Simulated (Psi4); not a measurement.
# C2H6S (SMILES CSC): MP3/cc-pVDZ

Aim: the vertical ionisation energy of C2H6S at MP3/cc-pVDZ, from 2 runs. The job is set up through a Python script.

Program for the calculation: Psi4 1.11.

2 further runs of the same task are left out: 2 set aside as unsound or not needed.

## Step 1: The molecule

The species is C2H6S (9 atoms), meant as a singlet with charge 0. SMILES: `CSC`. The coordinates come from a PBE0-D4/def2-TZVP relaxation.

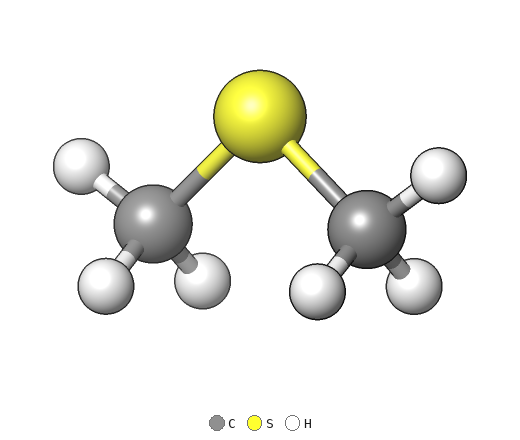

Viewed from a chosen angle; carbon grey, sulfur yellow, hydrogen white.

## Step 2: The energy at MP3/cc-pVDZ

File c2h6s.xyz:

```xyz
9
C2H6S
C     -0.474900     1.046900    -0.732500
S      0.826500    -0.185400    -0.836000
C      0.522600    -1.063400     0.700100
H     -1.461300     0.579200    -0.706700
H     -0.404700     1.666000    -1.627400
H     -0.347400     1.684100     0.145100
H     -0.474300    -1.508800     0.710500
H      1.262800    -1.861300     0.767400
H      0.639300    -0.403800     1.562500
```

File run.py:

```python
import psi4

psi4.set_memory(1600000000)
psi4.set_num_threads(1)
psi4.core.set_output_file('c2h6s.out', False)

with open('c2h6s.xyz') as f:
    atoms = ''.join(f.readlines()[2:])
molecule = psi4.geometry('0 1\n' + atoms + 'symmetry c1\nno_reorient\nno_com')

psi4.set_options({
    'basis': 'cc-pVDZ',
    'puream': True,
    'e_convergence': 1e-09,
    'd_convergence': 1e-08,
    'scf_type': 'pk',
    'num_frozen_docc': 7,
    'mp_type': 'conv',
})

E, wfn = psi4.energy("mp3", molecule=molecule, return_wfn=True)
print(f'mp3 energy: {E:.10f} Eh')
```

On the command line:

```sh
$ python run.py
```

c2h6s.out:

```text
[...]
  Running in c1 symmetry.
[...]
  Nuclear repulsion =  111.397065897572247
[...]
  Multiplicity = 1
[...]
  Nalpha       = 17
  Nbeta        = 17
[...]
    Number of basis functions: 76
[...]
   @RHF iter   1:  -476.69424137336165   -4.66738e-01   3.85154e-03 DIIS/ADIIS
[...]
   @RHF iter  10:  -476.75832160061111   -1.69962e-11   6.71861e-09 DIIS
[...]
    Orbital Energies [Eh]
    ---------------------
    Doubly Occupied:
       1A    -91.935597     2A    -11.254896     3A    -11.254879
       4A     -8.939599     5A     -6.621694     6A     -6.620055
       7A     -6.617796     8A     -1.064300     9A     -0.951533
      10A     -0.804799    11A     -0.602255    12A     -0.600732
      13A     -0.576454    14A     -0.561965    15A     -0.492267
      16A     -0.431271    17A     -0.332116
[...]
  @RHF Final Energy:  -476.75832160061111
   => Energetics <=
    Nuclear Repulsion Energy =            111.3970658975722472
    One-Electron Energy =                -876.9863584582549265
    Two-Electron Energy =                 288.8309709600715678
    Total Energy =                       -476.7583216006111115
[...]
 Multipole Moments:
 ------------------------------------------------------------------------------------
     Multipole            Electronic (a.u.)      Nuclear  (a.u.)        Total (a.u.)
 ------------------------------------------------------------------------------------
 L = 1.  Multiply by 2.5417464519 to convert [e a0] to [Debye]
 Dipole X            :        -24.4917636           24.0460091           -0.4457546
 Dipole Y            :          5.5974531           -5.4991030            0.0983501
 Dipole Z            :         24.4906859          -24.0354266            0.4552593
 Magnitude           :                                                    0.6446944
[...]
	SCS-MP2 Total Energy (a.u.)        :  -477.18923609258184
	SOS-MP2 Total Energy (a.u.)        :  -477.18989844174183
[...]
	SOS-PI-MP2 Total Energy (a.u.)     :  -477.22309666029031
[...]
	MP2 Total Energy (a.u.)            :  -477.18791139426202
[...]
	SCS-MP3 Total Energy (a.u.)        :  -477.19951892485415
[...]
	MP3 Total Energy (a.u.)            :  -477.22904272335137
[...]
```

Standard output:

```text
mp3 energy: -477.2290427234 Eh
```

Wall time 10 s (1 thread of Intel Xeon Platinum 8488C (Sapphire Rapids), shared host); peak memory 0.46 GiB.

## Step 3: The doublet cation, same level

File c2h6s.py:

```python
import psi4

psi4.set_memory(1600000000)
psi4.set_num_threads(1)
psi4.core.set_output_file('psi4.out', False)

geom = psi4.geometry("""
1 2
C     -0.89743094     1.97835428    -1.38422439
S      1.56185864    -0.35035522    -1.57981104
C      0.98757087    -2.00953476     1.32299726
H     -2.76145679     1.09452937    -1.33546945
H     -0.76477216     3.14828372    -3.07534030
H     -0.65649086     3.18248777     0.27419926
H     -0.89629710    -2.85121878     1.34265041
H      2.38634615    -3.51734724     1.45017583
H      1.20810191    -0.76307141     2.95269707
units bohr
symmetry c1
no_reorient
no_com
""")

options = {'basis': 'cc-pVDZ', 'reference': 'uhf', 'puream': True, 'e_convergence': 1e-09, 'd_convergence': 1e-08, 'scf_type': 'pk', 'num_frozen_docc': 7, 'maxiter': 200, 'mp_type': 'conv'}
psi4.set_options(options)

e_tot, wfn = psi4.energy('mp3', return_wfn=True)
print('E =', round(e_tot, 9))
```

On the command line:

```sh
$ python c2h6s.py
```

psi4.out:

```text
[...]
  Running in c1 symmetry.
[...]
  Nuclear repulsion =  111.397065927313164
[...]
  Multiplicity = 2
[...]
  Nalpha       = 17
  Nbeta        = 16
[...]
    Number of basis functions: 76
[...]
   @UHF iter   1:  -476.38739868302321   -1.59895e-01   4.30352e-03 DIIS/ADIIS
[...]
   @UHF iter  14:  -476.47723964171655   -1.13687e-12   4.31949e-09 DIIS
[...]
   @S^2 Observed:                7.632741089E-01
[...]
    Orbital Energies [Eh]
    ---------------------
    Alpha Occupied:
       1A    -92.289763     2A    -11.485909     3A    -11.485892
       4A     -9.291444     5A     -6.986942     6A     -6.968834
       7A     -6.966506     8A     -1.364943     9A     -1.188626
      10A     -1.080636    11A     -0.862993    12A     -0.836063
      13A     -0.822303    14A     -0.795045    15A     -0.739216
      16A     -0.714762    17A     -0.683352
    Alpha Virtual:
      18A     -0.048922    19A     -0.015743    20A      0.001867
      21A      0.046304    22A      0.047103    23A      0.074781
      24A      0.085082    25A      0.099926    26A      0.285365
[...]
  @UHF Final Energy:  -476.47723964171655
   => Energetics <=
    Nuclear Repulsion Energy =            111.3970659273131645
    One-Electron Energy =                -867.5738119688855932
    Two-Electron Energy =                 279.6995063998558635
    Total Energy =                       -476.4772396417165510
  UHF NO Occupations:
  HONO-2 :   15  A 1.9991286
  HONO-1 :   16  A 1.9952285
[...]
 Multipole Moments:
 ------------------------------------------------------------------------------------
     Multipole            Electronic (a.u.)      Nuclear  (a.u.)        Total (a.u.)
 ------------------------------------------------------------------------------------
 L = 1.  Multiply by 2.5417464519 to convert [e a0] to [Debye]
 Dipole X            :        -23.5938207           24.0460090            0.4521883
 Dipole Y            :          5.3936512           -5.4991030           -0.1054518
 Dipole Z            :         23.5889964          -24.0354266           -0.4464302
 Magnitude           :                                                    0.6441228
[...]
	SCS-MP2 Total Energy (a.u.)        :  -476.87814775425244
	SOS-MP2 Total Energy (a.u.)        :  -476.87931340390759
[...]
	SOS-PI-MP2 Total Energy (a.u.)     :  -476.91024215484538
[...]
	MP2 Total Energy (a.u.)            :  -476.87581645494231
[...]
	SCS-MP3 Total Energy (a.u.)        :  -476.88894885426606
[...]
	MP3 Total Energy (a.u.)            :  -476.91902085499675
[...]
```

On the terminal:

```text
E = -476.919020855
```

It took 16 s on 1 thread of Intel Xeon Platinum 8488C (Sapphire Rapids), shared host; peak memory 0.47 GiB.

## Step 4: Results

Level: MP3/cc-pVDZ, 7 core orbitals frozen.

| quantity | value |
| --- | --- |
| singlet C2H6S: total energy | -477.22904 Eh |
| singlet C2H6S: HOMO energy (Hartree–Fock orbitals) | -9.04 eV |
| singlet C2H6S: LUMO energy (Hartree–Fock orbitals) | 4.86 eV |
| singlet C2H6S: HOMO–LUMO gap (Hartree–Fock orbitals) | 13.90 eV |
| singlet C2H6S: correlation energy (7 core orbitals frozen) | -470.7 mEh |
| doublet cation: total energy | -476.91902 Eh |
| doublet cation: HOMO energy (Hartree–Fock orbitals) (highest over α and β) | -18.59 eV |
| doublet cation: LUMO energy (Hartree–Fock orbitals) (lowest over α and β) | -6.33 eV |
| doublet cation: correlation energy (7 core orbitals frozen) | -441.8 mEh |
| doublet cation: ⟨S²⟩ of the reference determinant | 0.763 |
| vertical ionisation energy (to the doublet cation) | 8.436 eV |

The vertical ionisation energy comes to 8.44 eV (195 kcal/mol).
